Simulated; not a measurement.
# Surface bands of Ge(111)-(1x1)-In, T4 site, H below

Aim: the slab bands of Ge(111)-(1x1)-In, T4 site, H below, with their weight on the outer layers.

Calculated with an electronic-structure code; plane-wave DFT, PBE, built-in PAW, in the first sound run; inputs show where later runs differ.

## 1. Set-up

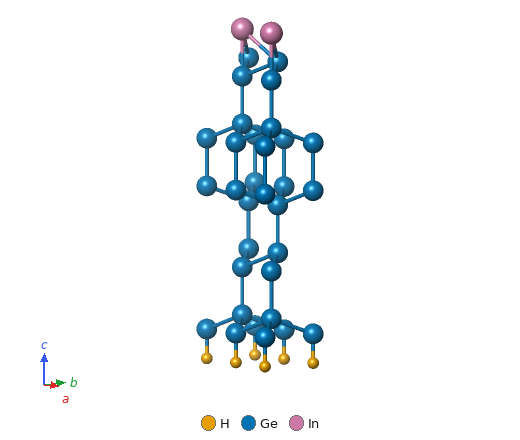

The cell as given, from the side, with the c axis up (hydrogen orange, germanium blue, indium pink). 2×1×1 cells are drawn. Some periodic images of atoms are drawn too.

The cell holds 12 atoms: 1 H, 10 Ge and 1 In. Cell: a = 4.002 Å, b = 4.002 Å, c = 34.988 Å, α = 90.0°, β = 90.0°, γ = 120.0°. Vacuum lies along c.

## 2. Relaxing the slab

The structure is relaxed first, because levels and dipoles at a surface follow the positions of the outer atoms.

Contents of input.yaml:

```yaml
crystal:
  lattice:
    - [4.00222438, 0.0, 0.0]
    - [-2.00111219, 3.46602799, 0.0]
    - [0.0, 0.0, 34.9881607254]
  atoms:
    - { symbol: H, position: [0.0, 0.0, 0.257229869] }
    - { symbol: Ge, position: [0.0, 0.0, 0.3001015138] }
    - { symbol: Ge, position: [0.66666667, 0.33333333, 0.3234508587] }
    - { symbol: Ge, position: [0.66666667, 0.33333333, 0.3934988933] }
    - { symbol: Ge, position: [0.33333333, 0.66666667, 0.4168482382] }
    - { symbol: Ge, position: [0.33333333, 0.66666667, 0.4868962727] }
    - { symbol: Ge, position: [0.0, 0.0, 0.5102456176] }
    - { symbol: Ge, position: [0.0, 0.0, 0.5802936522] }
    - { symbol: Ge, position: [0.66666667, 0.33333333, 0.6036429971] }
    - { symbol: Ge, position: [0.66666667, 0.33333333, 0.6736910316] }
    - { symbol: Ge, position: [0.33333333, 0.66666667, 0.6970403765] }
    - { symbol: In, position: [0.66666667, 0.33333333, 0.742770131] }
kpoints:
  mp_grid: { grid: [12, 12, 1] }
hamiltonian:
  xc: pbe
scf:
  occupations: { method: fermi_dirac, width: 0.1 }
  convergence: { dr2_threshold: 1.0e-08 }
efield:
  axis: 3
  dipole_correction: true
  ramp_position: 0.97
  ramp_width: 0.06
relax:
  f_tol: 0.01
  max_steps: 60
  constraints: [{ sites: [1, 2, 3, 4] }]
output:
  write_potential: true
  write_density: true
  volumetric_format: npy
```

Command:

```bash
$ dft run input.yaml --threads 4 --pin off --max-ram 12288MiB --backend cpu --events-out ev --progress --plain --runs-dir out
```

Numbers of over 12 decimals in the logs are rounded to 6 here.

Log:

```text
Engine: dft, aarch64-unknown-linux-gnu
Pseudopotentials: kind: paw
Pseudopotential: H, paw, valence charge 1, recommended cutoff 420 eV (normal), H.paw
Pseudopotential: Ge, paw, valence charge 14, recommended cutoff 420 eV (normal), Ge.paw
Pseudopotential: In, paw, valence charge 13, recommended cutoff 420 eV (normal), In.paw
Functional definition: PBE
  parameter kappa = 0.804
  parameter beta = 0.066725
  exchange = pbe_x(kappa = kappa, mu = beta*pi^2/3)
  correlation = pbe_c(beta = beta)
Crystal: 12 atoms, lattice volume = 485.350 Å³
Basis set: ecut = 420 eV, 9549 PW (Γ), exchange–correlation on 54×54×480 points (8 copies of the dense FFT grid, shifted against one another)
Bands: 93, of which v1, the nominal top of the filled ones, is band 77 counted from 1 (76 counted from 0)
Symmetry: 6 space group operations
Space group: P3m1 (ITA 156), of the structure as read, at distance tolerance 7.9e-5 Å
k-points: 19 of 144 (time reversal used)
Non-local potential: H, projectors of the file, l = 0: 2, l = 1: 1
Non-local potential: Ge, projectors of the file, l = 0: 2, l = 1: 2, l = 2: 3, l = 3: 1
Non-local potential: In, projectors of the file, l = 0: 2, l = 1: 2, l = 2: 2, l = 3: 2
PAW form: soft (Blöchl's): semilocal exchange-correlation on the pseudo side does not see the compensation charge
PAW one-centre angular grid: H, 110 points (default); XC on 64 Gauss nodes
PAW one-centre angular grid: Ge, 590 points (default); XC on 64 Gauss nodes
PAW one-centre angular grid: In, 590 points (default); XC on 64 Gauss nodes
Initial density: superposition of atomic densities (neutral atoms: chi_scale 0, normalization atom), corrected by the library's trained network
Initial wavefunctions: pseudopotential atomic-orbital guess
Functional: x = pbe(κ = 0.804, μ = 0.219515), c = pbe(β = 0.066725)
SCF iter   1: F=—  HF=-48561.261361 eV  |F-HF|=—  |Δ(HF+E_count)|=         —  Δρ=1.72e-3  dr2=1.04e-1  ethr=1.77e-3  p=-0.008 e·Å  D=-3.05e-3 V/Å  ΔV_dip=0.11 eV  dr2_dipole=4.77e-3  V_vac-E_F(+/−)=3.97/3.86 eV  ⟨swp⟩=7.1  Hψ=6705  notcnv=0  defer=17
efield: sawtooth ramp at fractional position 0.9700 (set: `efield.ramp_position`, or a place that a band, a saddle search or an elastic batch's reference lends), width 0.0600; the density the first Hamiltonian is built on has a dipole p = -0.008 e·Å; the dipole correction subtracts the counter field D = -3.05e-3 V/Å, which shifts the + side's vacuum level by +0.11 eV against the − side's; the planar-averaged density in the ramp window peaks in size at 2.1e-5 e/Å³
preconditioner: auto → LDOS  [metal: Δε(μ)=0.046 eV  Ē_g=21.711 eV  σ=0.100 eV  W_gap=0.12  n_scr=114 (ndim 8)  ℏωp=20.9 eV  f_vac=0.464  D(μ)=1.55/eV (n_scr^D=8)  β→1.0]
SCF iter   2: F=—  HF=-48561.281499 eV  |F-HF|=—  |Δ(HF+E_count)|=   2.01e-2  Δρ=2.07e-3  dr2=2.50e-1  ethr=6.76e-5  p=0.026 e·Å  D=9.76e-3 V/Å  ΔV_dip=-0.34 eV  dr2_dipole=3.46e-2  V_vac-E_F(+/−)=4.12/4.46 eV  ⟨swp⟩=3.6  Hψ=4115  notcnv=0  defer=59
SCF iter   3: F=—  HF=-48561.260549 eV  |F-HF|=—  |Δ(HF+E_count)|=   2.09e-2  Δρ=1.16e-3  dr2=8.97e-2  ethr=6.76e-5  p=-0.042 e·Å  D=-1.58e-2 V/Å  ΔV_dip=0.55 eV  dr2_dipole=1.21e-2  V_vac-E_F(+/−)=4.11/3.55 eV  ⟨swp⟩=3.2  Hψ=4157  notcnv=0  defer=50
SCF iter   4: F=—  HF=-48561.247772 eV  |F-HF|=—  |Δ(HF+E_count)|=   1.28e-2  Δρ=2.57e-4  dr2=3.56e-3  ethr=5.82e-5  p=-0.018 e·Å  D=-6.70e-3 V/Å  ΔV_dip=0.23 eV  dr2_dipole=9.48e-4  V_vac-E_F(+/−)=4.09/3.86 eV  ⟨swp⟩=1.4  Hψ=2097  notcnv=0  defer=40
SCF iter   5: F=—  HF=-48561.247383 eV  |F-HF|=—  |Δ(HF+E_count)|=   3.89e-4  Δρ=1.21e-4  dr2=4.14e-4  ethr=2.31e-6  p=-0.015 e·Å  D=-5.56e-3 V/Å  ΔV_dip=0.19 eV  dr2_dipole=1.51e-5  V_vac-E_F(+/−)=4.10/3.90 eV  ⟨swp⟩=2.0  Hψ=1940  notcnv=0  defer=39
SCF iter   6: F=—  HF=-48561.247321 eV  |F-HF|=—  |Δ(HF+E_count)|=   6.18e-5  Δρ=4.55e-5  dr2=2.63e-5  ethr=2.69e-7  p=-0.014 e·Å  D=-5.33e-3 V/Å  ΔV_dip=0.19 eV  dr2_dipole=4.40e-6  V_vac-E_F(+/−)=4.10/3.91 eV  ⟨swp⟩=2.0  Hψ=1990  notcnv=0  defer=39
SCF iter   7: F=—  HF=-48561.246999 eV  |F-HF|=—  |Δ(HF+E_count)|=   3.22e-4  Δρ=1.49e-5  dr2=2.89e-6  ethr=1.71e-8  p=-0.014 e·Å  D=-5.37e-3 V/Å  ΔV_dip=0.19 eV  dr2_dipole=6.06e-7  V_vac-E_F(+/−)=4.10/3.91 eV  ⟨swp⟩=2.0  Hψ=2176  notcnv=0  defer=39
SCF iter   8: F=—  HF=-48561.247052 eV  |F-HF|=—  |Δ(HF+E_count)|=   5.30e-5  Δρ=6.56e-6  dr2=3.61e-7  ethr=1.88e-9  p=-0.014 e·Å  D=-5.36e-3 V/Å  ΔV_dip=0.19 eV  dr2_dipole=3.66e-10  V_vac-E_F(+/−)=4.10/3.91 eV  ⟨swp⟩=2.1  Hψ=2774  notcnv=0  defer=42
SCF iter   9: F=—  HF=-48561.247052 eV  |F-HF|=—  |Δ(HF+E_count)|=   3.10e-7  Δρ=2.54e-6  dr2=6.21e-8  ethr=2.34e-10  p=-0.014 e·Å  D=-5.36e-3 V/Å  ΔV_dip=0.19 eV  dr2_dipole=2.49e-9  V_vac-E_F(+/−)=4.10/3.91 eV  ⟨swp⟩=2.9  Hψ=3393  notcnv=0  defer=42
SCF iter  10: F=-48561.247052 eV  HF=-48561.247052 eV  |F-HF|=9.11e-9  |Δ(HF+E_count)|=   6.35e-8  Δρ=1.04e-6  dr2=8.57e-9  ethr=6.49e-12  p=-0.014 e·Å  D=-5.35e-3 V/Å  ΔV_dip=0.19 eV  dr2_dipole=2.00e-10  V_vac-E_F(+/−)=4.10/3.91 eV  ⟨swp⟩=6.9  Hψ=11523  notcnv=0
SCF 1 converged in 10 iterations: F = -48561.247052 eV  dr2 = 8.57e-9
  greatest PAW one-centre occupation: 0.998 electrons in one spin orbital (limit 2), on the Ge atom at site 9 (counted from 0), in its partial waves of l = 2
relax step   1: F+E_penalty+E_count = -48561.24705197 eV  Δ(F+E_penalty+E_count) = +0.000e0 eV  max|allowed force component| = 4.651e0 eV/Å  Δτ_max = 0.0000 Å  (10 SCF iters, accepted)
Initial density: handed on by an earlier stage of this run
Initial wavefunctions: those handed on with the density
iter 1 solved again at ethr=5.23e-5 eV; its pass at ethr=3.10e-3 eV (dr2=8.06e-2 eV) is discarded
SCF iter   1: F=—  HF=-48562.150470 eV  |F-HF|=—  |Δ(HF+E_count)|=         —  Δρ=3.03e-3  dr2=8.06e-2  ethr=5.23e-5  p=-0.014 e·Å  D=-5.36e-3 V/Å  ΔV_dip=0.19 eV  dr2_dipole=2.92e-2  V_vac-E_F(+/−)=4.08/3.89 eV  ⟨swp⟩=1.8  Hψ=6248  notcnv=0  defer=41
efield: sawtooth ramp at fractional position 0.9700 (set: `efield.ramp_position`, or a place that a band, a saddle search or an elastic batch's reference lends), width 0.0600; the density the first Hamiltonian is built on has a dipole p = -0.014 e·Å; the dipole correction subtracts the counter field D = -5.36e-3 V/Å, which shifts the + side's vacuum level by +0.19 eV against the − side's; the planar-averaged density in the ramp window peaks in size at 4.6e-6 e/Å³
preconditioner: auto → LDOS  [metal: Δε(μ)=0.044 eV  Ē_g=21.672 eV  σ=0.100 eV  W_gap=0.11  n_scr=114 (ndim 8)  ℏωp=20.9 eV  f_vac=0.458  D(μ)=1.28/eV (n_scr^D=6)  β→1.0]
[...]
SCF iter   9: F=-48562.453273 eV  HF=-48562.453273 eV  |F-HF|=4.39e-9  |Δ(HF+E_count)|=   2.68e-8  Δρ=7.06e-7  dr2=4.01e-9  ethr=6.49e-12  p=0.022 e·Å  D=8.08e-3 V/Å  ΔV_dip=-0.28 eV  dr2_dipole=3.64e-10  V_vac-E_F(+/−)=3.86/4.14 eV  ⟨swp⟩=8.8  Hψ=11005  notcnv=0
SCF 3 converged in 9 iterations: F = -48562.453273 eV  dr2 = 4.01e-9
relax step   3: F+E_penalty+E_count = -48562.45327285 eV  Δ(F+E_penalty+E_count) = -3.131e-1 eV  max|allowed force component| = 7.894e-1 eV/Å  Δτ_max = 0.1945 Å  (9 SCF iters, accepted)
[...]
relax step   4: F+E_penalty+E_count = -48562.55751101 eV  Δ(F+E_penalty+E_count) = -1.042e-1 eV  max|allowed force component| = 3.479e-1 eV/Å  Δτ_max = 0.1945 Å  (9 SCF iters, accepted)
[...]
relax step   5: F+E_penalty+E_count = -48562.61227407 eV  Δ(F+E_penalty+E_count) = -5.476e-2 eV  max|allowed force component| = 1.192e-1 eV/Å  Δτ_max = 0.2000 Å  (9 SCF iters, accepted)
[...]
relax step   6: F+E_penalty+E_count = -48562.62860303 eV  Δ(F+E_penalty+E_count) = -1.633e-2 eV  max|allowed force component| = 3.439e-2 eV/Å  Δτ_max = 0.1751 Å  (9 SCF iters, accepted)
[...]
relax step   7: F+E_penalty+E_count = -48562.62872314 eV  Δ(F+E_penalty+E_count) = -1.201e-4 eV  max|allowed force component| = 1.668e-2 eV/Å  Δτ_max = 0.0116 Å  (7 SCF iters, accepted)
SCF iter   1: F=—  HF=-48562.628966 eV  |F-HF|=—  |Δ(HF+E_count)|=         —  Δρ=3.89e-5  dr2=9.45e-6  ethr=2.15e-8  p=0.039 e·Å  D=1.45e-2 V/Å  ΔV_dip=-0.51 eV  dr2_dipole=1.24e-6  V_vac-E_F(+/−)=3.72/4.22 eV  ⟨swp⟩=3.2  Hψ=3913  notcnv=0  defer=54
efield: sawtooth ramp at fractional position 0.9700 (set: `efield.ramp_position`, or a place that a band, a saddle search or an elastic batch's reference lends), width 0.0600; the density the first Hamiltonian is built on has a dipole p = 0.039 e·Å; the dipole correction subtracts the counter field D = 1.45e-2 V/Å, which shifts the + side's vacuum level by -0.51 eV against the − side's; the planar-averaged density in the ramp window peaks in size at 2.5e-5 e/Å³
preconditioner: auto → LDOS  [metal: Δε(μ)=0.032 eV  Ē_g=21.474 eV  σ=0.100 eV  W_gap=0.08  n_scr=114 (ndim 8)  ℏωp=20.9 eV  f_vac=0.435  D(μ)=1.01/eV (n_scr^D=6)  β→1.0]
SCF iter   2: F=—  HF=-48562.628754 eV  |F-HF|=—  |Δ(HF+E_count)|=   2.12e-4  Δρ=1.26e-5  dr2=8.61e-6  ethr=6.14e-9  p=0.039 e·Å  D=1.44e-2 V/Å  ΔV_dip=-0.51 eV  dr2_dipole=3.39e-7  V_vac-E_F(+/−)=3.72/4.22 eV  ⟨swp⟩=2.0  Hψ=2334  notcnv=0  defer=54
SCF iter   3: F=—  HF=-48562.628753 eV  |F-HF|=—  |Δ(HF+E_count)|=   1.02e-6  Δρ=7.95e-6  dr2=2.70e-6  ethr=5.59e-9  p=0.039 e·Å  D=1.45e-2 V/Å  ΔV_dip=-0.51 eV  dr2_dipole=1.03e-7  V_vac-E_F(+/−)=3.72/4.22 eV  ⟨swp⟩=2.0  Hψ=2019  notcnv=0  defer=54
SCF iter   4: F=—  HF=-48562.628752 eV  |F-HF|=—  |Δ(HF+E_count)|=   4.35e-7  Δρ=1.50e-6  dr2=6.01e-8  ethr=1.75e-9  p=0.039 e·Å  D=1.45e-2 V/Å  ΔV_dip=-0.51 eV  dr2_dipole=1.46e-9  V_vac-E_F(+/−)=3.72/4.22 eV  ⟨swp⟩=2.0  Hψ=1968  notcnv=0  defer=54
SCF iter   5: F=-48562.628752 eV  HF=-48562.628752 eV  |F-HF|=2.40e-9  |Δ(HF+E_count)|=   1.00e-8  Δρ=4.70e-7  dr2=3.59e-9  ethr=6.49e-12  p=0.039 e·Å  D=1.45e-2 V/Å  ΔV_dip=-0.51 eV  dr2_dipole=1.43e-14  V_vac-E_F(+/−)=3.72/4.22 eV  ⟨swp⟩=6.9  Hψ=10517  notcnv=0
SCF 8 converged in 5 iterations: F = -48562.628752 eV  dr2 = 3.59e-9
relax step   8: F+E_penalty+E_count = -48562.62875230 eV  Δ(F+E_penalty+E_count) = -2.916e-5 eV  max|allowed force component| = 3.718e-4 eV/Å  Δτ_max = 0.0015 Å  (5 SCF iters, accepted)
NSCF: frozen V_eff on 19 k-points
the band table was solved once a step of the walk had ended and its energy, with any forces and stress, was formed, with the checks that follow a solve (7993 applications of the Hamiltonian). They found nothing against the state; the energy, forces and stress were not computed again (output.eigenvalues in the input reference)
WARN: The output density's exchange-correlation potential varies sharply where the density is thin. Do not read a vacuum level from v_tot or v_xc, or from such a field of the output density. On a cell that repeats whose density bears no net charge and no dipole along the vacuum's axis use v_es (v_loc + v_h of the components); under efield.dipole_correction with no amplitude use v_es + v_field, which holds any externa [...]
SCF converged after 5 iterations
Free energy (F): -48562.628752 eV
Harris-Foulkes:  -48562.628752 eV  (|F-HF|=2.40e-9)
Internal energy: -48562.592891 eV  (E = F + TS)
E sigma→0 (E₀):  -48562.610822 eV
Entropy (-TS):   -0.035861 eV (-2.988 meV/atom)
Fermi energy:    2.674034 eV
Dipole field:    D = 0.014460 V/Å  (p = 0.038786 e·Å, saw-weighted, corrected)
Work function:   Φ+ = 3.7175 eV   Φ− = 4.2235 eV
Levels:          The Fermi level and band energies are counted from a zero that moves with the ramp; work functions are not
--- Per-component energies (eV) ---
  E_band       = -2430.251826
  E_kinetic    = 1363.771784
  E_local      = -230152.975738  (includes V_loc(G=0)·N_el)
  E_nonlocal   = 4550.946272
  E_hartree    = 112993.818620
  E_xc         = -978.463463
  E_vxc        = -754.316709  (∫ρ·V_xc dr)
  E_paw        = -24348.190681  (= ΣΔE_a)
  E_vpaw       = -3423.543404  (= ΣTr[D̂ρ^β])
  E_aug_tail   = 0.001978  (compensation charges beyond the density's cutoff)
  E_efield     = 0.000280  (sawtooth field / dipole correction)
  E_vefield    = -1.766754  (∫n·V_field dr)
  E_ewald      = 88008.498057
  E_smearing   = -0.035861  (= −TS)
  E_closure    = 0.000000  (closes the sum)
  Σ components = -48562.628752   (vs F -48562.628752, Δ=0.00e0)
--- Forces (eV/Å), atoms counted from 1 ---
  atom   1  H      0.00000000    -0.00000000     0.00004889
  atom   2  Ge     0.00000000     0.00000000    -0.01113422
  atom   3  Ge     0.00000000    -0.00000000    -0.20390775
  atom   4  Ge     0.00000000     0.00000000    -0.06538689
  atom   5  Ge    -0.00000000    -0.00000000     0.28058954
  atom   6  Ge     0.00000000     0.00000000     0.00003847
  atom   7  Ge     0.00000000    -0.00000000    -0.00013223
  atom   8  Ge     0.00000000     0.00000000    -0.00037177
  atom   9  Ge     0.00000000    -0.00000000     0.00016442
  atom  10  Ge     0.00000000     0.00000000    -0.00012481
  atom  11  Ge     0.00000000    -0.00000000     0.00003684
  atom  12  In     0.00000000     0.00000000     0.00018629
  max |Σ_I F_I| component: 6.77e-6 eV/Å
--- Band table (eV; the first three rows and the last of 19) ---
  k-point 0: bands = [... 73 lower, 2.4019, 2.4019, 2.6728, 2.6728, 2.9879, 3.0397, 3.3106, 3.5202, ... 12 higher]
  k-point 1: bands = [... 73 lower, 1.9270, 2.2592, 2.4662, 2.5357, 3.7662, 3.8209, 4.0332, 4.1097, ... 12 higher]
  k-point 2: bands = [... 73 lower, 1.5652, 1.9117, 2.1994, 2.3450, 3.9574, 4.3444, 4.4371, 4.5124, ... 12 higher]
  k-point 18: bands = [... 73 lower, 0.1215, 0.1367, 0.5965, 0.8139, 2.7076, 4.0746, 4.2974, 4.5617, ... 12 higher]
--- Relaxed structure (8 steps of the walk, 8 accepted, 0 SCFs on fresh bases) ---
  F+E_penalty+E_count = -48562.62875230 eV   max|allowed force component| = 3.718e-4 eV/Å
  atoms:
    - { symbol: H, position: [-4.865541713715757e-17, 2.7142623425736627e-17, 0.255589] }
    - { symbol: Ge, position: [-4.7287276706707395e-17, 2.775557561562891e-17, 0.3001015138] }
    - { symbol: Ge, position: [0.666667, 0.333333, 0.3234508587] }
    - { symbol: Ge, position: [0.666667, 0.333333, 0.393499] }
    - { symbol: Ge, position: [0.333333, 0.666667, 0.416848] }
    - { symbol: Ge, position: [0.333333, 0.666667, 0.488042] }
    - { symbol: Ge, position: [-4.526977054884458e-17, 2.86594556487453e-17, 0.512665] }
    - { symbol: Ge, position: [-4.4257828469160415e-17, 2.911282439655905e-17, 0.583927] }
    - { symbol: Ge, position: [0.666667, 0.333333, 0.608394] }
    - { symbol: Ge, position: [0.666667, 0.333333, 0.679800] }
    - { symbol: Ge, position: [0.333333, 0.666667, 0.709193] }
    - { symbol: In, position: [0.666667, 0.333333, 0.770357] }
```

Elapsed: 2.4 min, on 4 threads of Arm Neoverse V2, shared host; peak memory 1.6 GiB.

The steps of the relaxation:

| step | energy less that of the first step (eV) | largest force component (eV/Å) |
| --- | --- | --- |
| 1 | 0.0000 | 4.6511 |
| 2 | -0.8932 | 1.9788 |
| 3 | -1.2062 | 0.7894 |
| 4 | -1.3105 | 0.3479 |
| 5 | -1.3652 | 0.1192 |
| 6 | -1.3816 | 0.0344 |
| 7 | -1.3817 | 0.0167 |
| 8 | -1.3817 | 0.0004 |

Forces are held to the 6 operations that the run works with; a distortion that breaks them can't arise in this run.

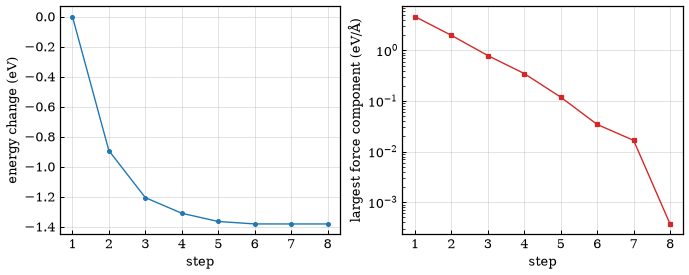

Energy and largest force along the relaxation.

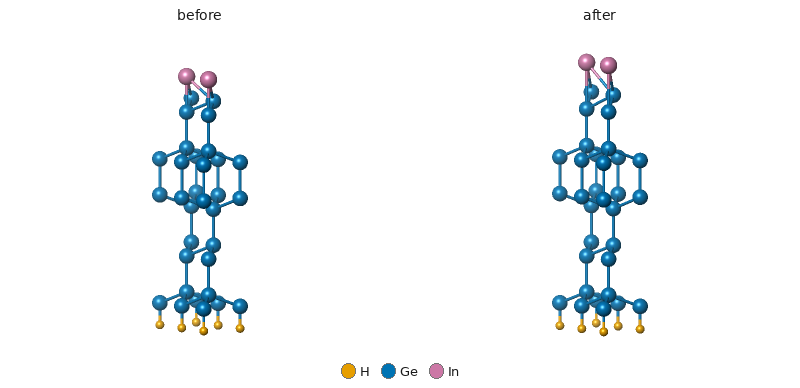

The structure before and after the relaxation, drawn at the same scale.

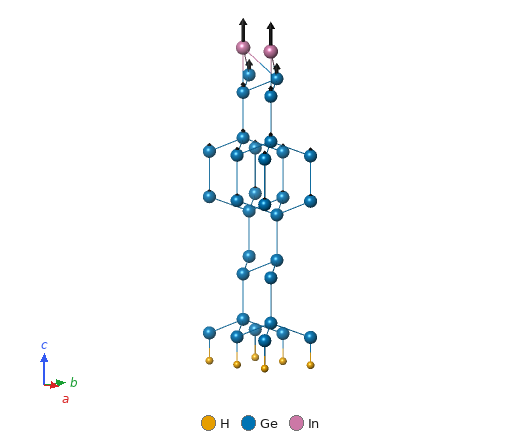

Displacements in the relaxation, exaggerated; the longest in the cell stands for 0.97 Å. 2×1×1 cells are drawn. Some periodic images of atoms are drawn too.

The atoms that moved most (Å):

| atom | dx | dy | dz | length |
| --- | --- | --- | --- | --- |
| In12 | 0.000 | 0.000 | 0.965 | 0.965 |
| Ge11 | 0.000 | 0.000 | 0.425 | 0.425 |
| Ge10 | 0.000 | 0.000 | 0.214 | 0.214 |
| Ge9 | 0.000 | 0.000 | 0.166 | 0.166 |
| Ge8 | 0.000 | 0.000 | 0.127 | 0.127 |
| Ge7 | 0.000 | 0.000 | 0.085 | 0.085 |
| H1 | 0.000 | 0.000 | -0.057 | 0.057 |
| Ge6 | 0.000 | 0.000 | 0.040 | 0.040 |

This step gave:

| Item | Value |
| --- | --- |
| energy at zero smearing | -48562.6108 eV |
| work function, upper face | 3.718 eV |
| work function, lower face | 4.224 eV |
| dipole along the normal | 0.03879 e·Å |
| step between the vacuum levels | -0.5060 eV |

The relaxation took 8 steps and lowered the energy by 1.4 eV; the largest force on the free atoms ends at 3.7e-4 eV/Å.

The work function of the upper face is 3.72 eV.

[end of part 1 of 3]

[Logs are printed without paths, hosts, clocks, repeated set-up lines and the standing remarks that a program may print on its own settings, such as how far it seeks lower states.]

[Hosts, paths, dates, database ids (printed as entryN), source tags and the programs' standing remarks are cut or masked in the printed files.]

[Maps of the electrostatic potential energy from the program leave out the sawtooth potential of an applied field or a dipole correction, so their vacuum need not be flat; planar profiles and work functions include it.]
